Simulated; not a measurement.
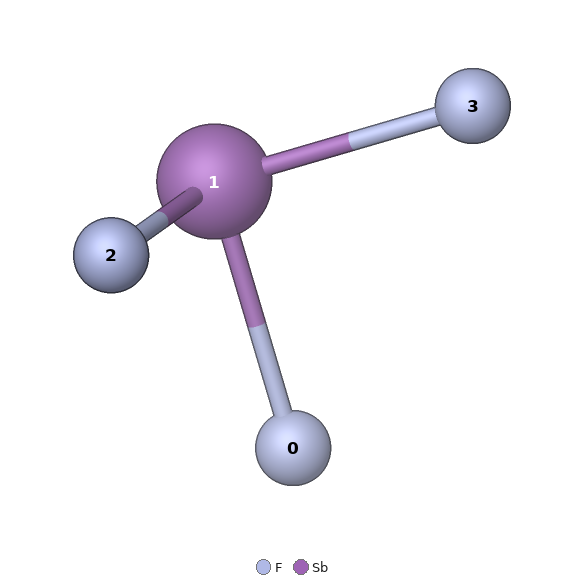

The picture shows the input geometry. Atoms are numbered from 0, in the order of the input.

The calculation was set up as follows.

```yaml
crystal:
  periodic: [false, false, false]
  atoms:
    - {symbol: F, position_ang: [-1.521026, -0.354643, 0.393088]}
    - {symbol: Sb, position_ang: [0.139690, 0.535402, 0.482839]}
    - {symbol: F, position_ang: [1.165097, -1.047857, 0.482842]}
    - {symbol: F, position_ang: [0.271739, 0.806799, -1.379169]}
basis:
  gaussian: {orbitals: def2-SVP}
hamiltonian: {xc: {name: PBE}, dispersion: d3bjatm}
md: {timestep: 1 fs, n_steps: 20, ensemble: nvt_nose_hoover, temperature: 1000, initial_velocities: maxwell_boltzmann, seed: 764}
```

It was started with:

```sh
dft run in.yaml --threads 2 --pin off --events-out ev --progress --plain --max-ram 22528MiB --backend cpu
```

Result (its end):

```
mean field -14675.91886676 eV, -539.3300706584 hartree, gradient 4.7e-5 eV, S^2 0.000000; 1 other end points of the search recorded, 0 dependent functions left out
the calculation of the forces begins
reference -14675.91889254 eV, -539.3300716057 hartree; 25, 25 occupied and 43, 43 virtual orbitals, 760 factors
md step    19: t =    19.00 fs  T =   755.2 K  F+E_penalty+E_count = -14675.97175634 eV  E_kin = 0.195230 eV  conserved = -14675.77627519 eV  (25 SCF iters)
these checks for a lower state are left out or cut short: starts, cluster_reference, orbital_swaps, neighbouring_geometries, increment
760 factors; their error is unknown
mean field -14675.90264006 eV, -539.3294743380 hartree, gradient 4.9e-5 eV, S^2 0.000000; 0 other end points of the search recorded, 0 dependent functions left out
the calculation of the forces begins
reference -14675.90266582 eV, -539.3294752847 hartree; 25, 25 occupied and 43, 43 virtual orbitals, 760 factors
760 factors; their error is unknown
mean field -14675.90264006 eV, -539.3294743380 hartree, gradient 4.9e-5 eV, S^2 0.000000; 1 other end points of the search recorded, 0 dependent functions left out
the calculation of the forces begins
reference -14675.90266582 eV, -539.3294752847 hartree; 25, 25 occupied and 43, 43 virtual orbitals, 760 factors
md step    20: t =    20.00 fs  T =   692.4 K  F+E_penalty+E_count = -14675.95547356 eV  E_kin = 0.178994 eV  conserved = -14675.77623230 eV  (25 SCF iters)
Total energy: -14675.95549932 eV, -539.3314168801 hartree
Atom 0 at    -1.567200    -0.536238     0.461855 Å, force     1.328946     1.367196    -0.009889 eV/Å
Atom 1 at     0.152721     0.569503     0.482356 Å, force    -1.386580    -1.848943    -0.943001 eV/Å
Atom 2 at     1.070771    -1.162940     0.509329 Å, force     0.172808     0.621933     0.023866 eV/Å
Atom 3 at     0.328725     0.884928    -1.471329 Å, force    -0.115173    -0.140186     0.929024 eV/Å
Dipole moment:     0.207530     0.686977     0.505872 e Å
```

The calculation finished and met its thresholds.

Timing: the run behind this (4 atoms in its input) took 17 s of wall time on 2 threads of AMD EPYC 7R13. The host was shared with other jobs. The program was a development build.
